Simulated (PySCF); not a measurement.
**C5H6ClFO: excited-state calculation**

C5H6ClFO, computed with TDDFT PBE0/def2-SVPD, vertical, gas phase, core orbitals frozen in the response (PySCF 2.14.0).

The geometry comes from this level: GFN2-xTB.

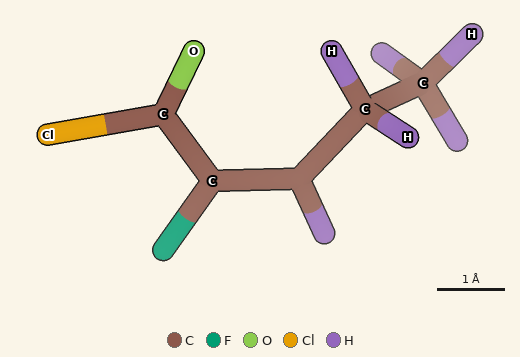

Figure 1. The structure as given in the input (stick view, seen at a tilt). Bond lengths as drawn: C–C 1.34 to 1.53 Å, C–Cl 1.76 Å, C–F 1.35 Å, C–H 1.08 to 1.09 Å and C–O 1.19 Å.

### Input
```
{"job": {"kind": "uv", "xc": "PBE0", "basis": "def2-SVPD", "nstates": 6, "ntriplets": 2}, "charge": 0, "multiplicity": 1}
C     -2.053121    -0.133515    -0.505789
C     -0.833690    -0.387828     0.380335
C      0.123120     0.743415     0.304438
C      1.451289     0.672561     0.158156
F      2.148585     1.827763     0.102553
C      2.249458    -0.546974     0.028898
O      1.859798    -1.669945     0.132832
Cl     3.940793    -0.219136    -0.331891
H     -2.761030    -0.951339    -0.405690
H     -2.552038     0.791251    -0.225513
H     -1.754593    -0.064147    -1.548451
H     -1.165099    -0.477445     1.419846
H     -0.348729    -1.322410     0.104500
H     -0.305422     1.737275     0.363608
```

The first line tells a small driver script what to run in PySCF; the rest is the geometry in Å.

Hardware: 1 CPU thread, shared host.

Launched with:
```bash
OMP_NUM_THREADS=1 python <driver script> task.json out
```

### The program's output
```
coarse grid: 12952 points
cycle   1  E = -828.1780080814  dE =  1.156e+00  |g| = 8.877e-01  |ddm| = 5.732e+00
cycle   2  E = -827.5663322263  dE =  6.117e-01  |g| = 1.986e+00  |ddm| = 4.907e+00
cycle   3  E = -828.3278225730  dE = -7.615e-01  |g| = 2.216e-01  |ddm| = 3.882e+00
cycle   4  E = -828.3368417817  dE = -9.019e-03  |g| = 1.080e-01  |ddm| = 4.962e-01
cycle   5  E = -828.3391843240  dE = -2.343e-03  |g| = 2.720e-02  |ddm| = 2.014e-01
cycle   6  E = -828.3393587665  dE = -1.744e-04  |g| = 9.651e-03  |ddm| = 7.584e-02
cycle   7  E = -828.3393791871  dE = -2.042e-05  |g| = 2.978e-03  |ddm| = 1.631e-02
cycle   8  E = -828.3393810821  dE = -1.895e-06  |g| = 7.798e-04  |ddm| = 5.704e-03
final grid: 122832 points
cycle   9  E = -828.4439961391  dE = -2.043e-05  |g| = 1.223e-02  |ddm| = 1.328e-01
cycle  10  E = -828.4439137362  dE =  8.240e-05  |g| = 2.370e-02  |ddm| = 4.704e-02
cycle  11  E = -828.4440265647  dE = -1.128e-04  |g| = 2.634e-03  |ddm| = 3.184e-02
cycle  12  E = -828.4440280852  dE = -1.521e-06  |g| = 4.008e-04  |ddm| = 3.955e-03
cycle  13  E = -828.4440281125  dE = -2.731e-08  |g| = 1.687e-04  |ddm| = 8.022e-04
cycle  14  E = -828.4440281180  dE = -5.535e-09  |g| = 4.686e-05  |ddm| = 3.418e-04
cycle  15  E = -828.4440281185  dE = -4.591e-10  |g| = 1.954e-05  |ddm| = 1.181e-04
```

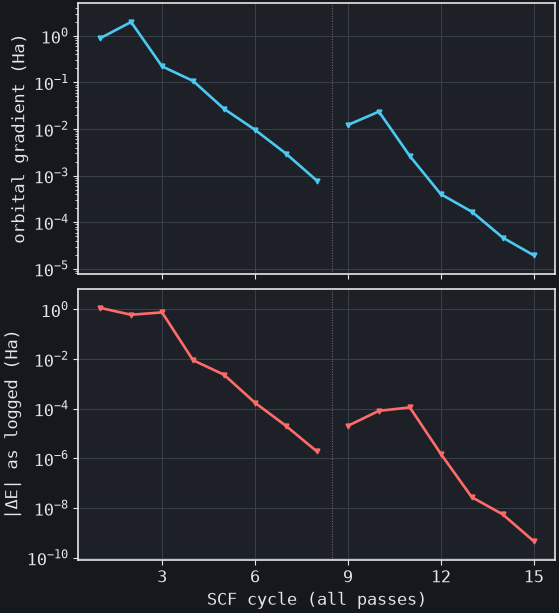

Figure 2. Convergence of the self-consistent field: orbital gradient and size of the energy change against the SCF cycle. The dotted line marks the change from a coarse to the final integration grid. The first 8 cycles use a coarse grid, the final grid takes over at cycle 9, and the field converges after 15 cycles in all.

```
converged SCF energy = -828.4440281185

Static polarisability (au): isotropic 82.673, principal 56.946 72.528 118.544

Singlet excitations
state   eV       nm        f      main configurations
  1   4.3402    285.7   0.00201   H-1->L 0.92
  2   5.1549    240.5   0.33626   H->L 0.92
  3   5.5158    224.8   0.00060   H-2->L 0.94
  4   6.0193    206.0   0.03173   H-3->L 0.90
  5   6.7331    184.1   0.00121   H-4->L 0.70, H-5->L 0.24
  6   6.8926    179.9   0.00487   H-5->L 0.70, H-4->L 0.23

Triplet excitations (Tamm-Dancoff, eV): 3.1491 3.9199
```

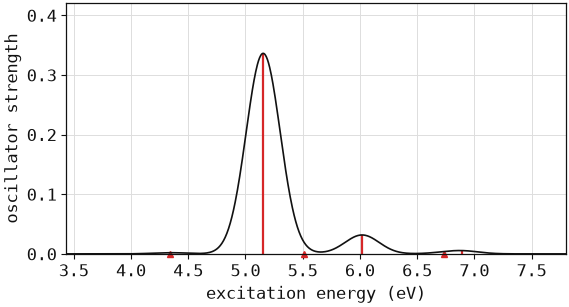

Figure 3. Computed excitations as sticks (degenerate states added up, dark ones marked on the axis), with a Gaussian envelope of 0.35 eV full width at half maximum, scaled to the tallest. Of the 6 states the lowest lies at 4.34 eV (f = 0.002); the strongest line is at 5.15 eV, or 241 nm (f = 0.336).

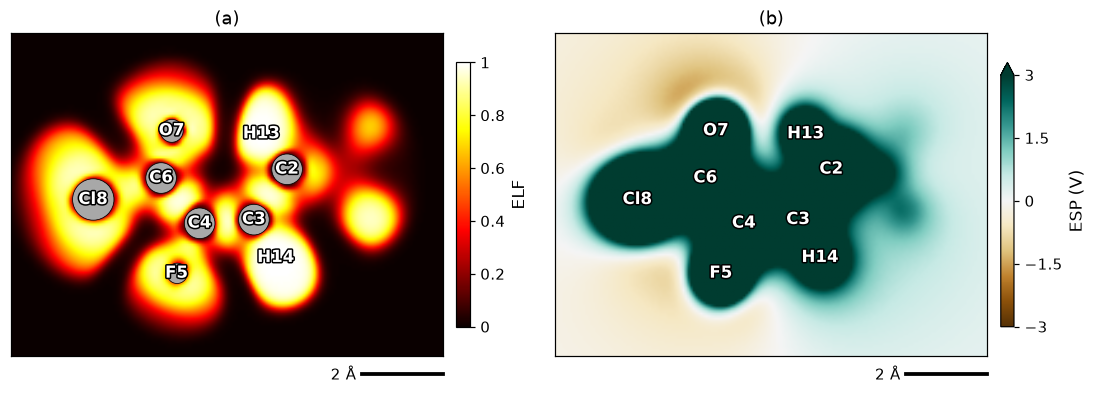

Figure 4. (a) electron localisation function; (b) molecular electrostatic potential on the plane of atoms C2, C3 and C4. Grey discs, where drawn, cover atomic cores. Atoms in the plane: C, F, O, Cl and H. C–O (1.19 Å): the ELF peaks at about 0.90 between the atoms; a multiple bond by its length, whose ELF region spreads away from the axis. C–C (1.34 Å): the ELF peaks at about 0.95 between the atoms; a multiple bond by its length, whose ELF region spreads away from the axis. C–F (1.35 Å): the ELF peaks at about 0.85 between the atoms, which marks a shared but strongly polarised pair. C–H (1.08 Å): the ELF climbs to about 1 towards the hydrogen, as it does in any bond to H; a covalent bond by its length.

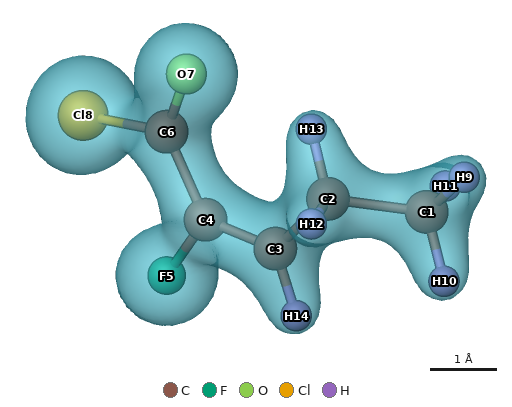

Figure 5. Isosurface of the electron density at 0.8 e/Å³ (cyan), seen at an oblique angle. At this value the surface is in one piece. On the grid the lowest density along these lines, outside the cores, is 2.9 e/Å³ (C–O, 1.19 Å), 2.3 e/Å³ (C–C, 1.34 Å), 1.7 e/Å³ (C–F, 1.35 Å) and 1.3 e/Å³ (C–Cl, 1.76 Å).

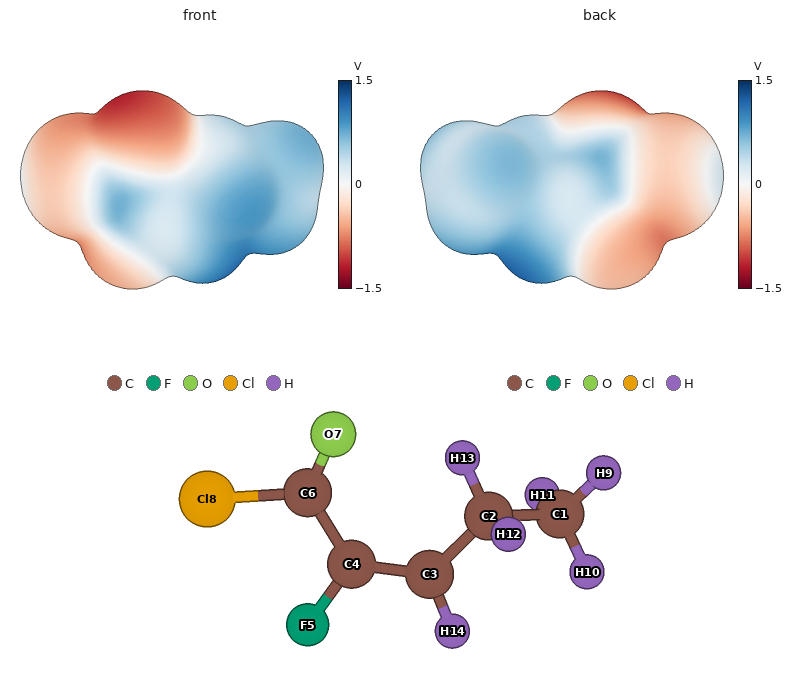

Figure 6. The molecular electrostatic potential painted on the density surface at 0.001 e/bohr³, seen at a tilt and from behind; red is negative and blue positive. The bare structure is drawn below in the same view. Its dipole moment is 3.27 D.

### Results in brief

| quantity | value |
| --- | --- |
| outcome | converged |
| total energy | −828.444028 hartree |
| HOMO | −8.14 eV |
| LUMO | −2.47 eV |
| dipole moment | 3.27 D |
| mean polarisability | 82.67 a.u. |
| lowest singlet excitation | 4.34 eV |
| wall time | 43 s |
| peak memory | 0.89 GiB |

Hardware: one thread of Arm Neoverse V2. The machine was shared with other jobs.
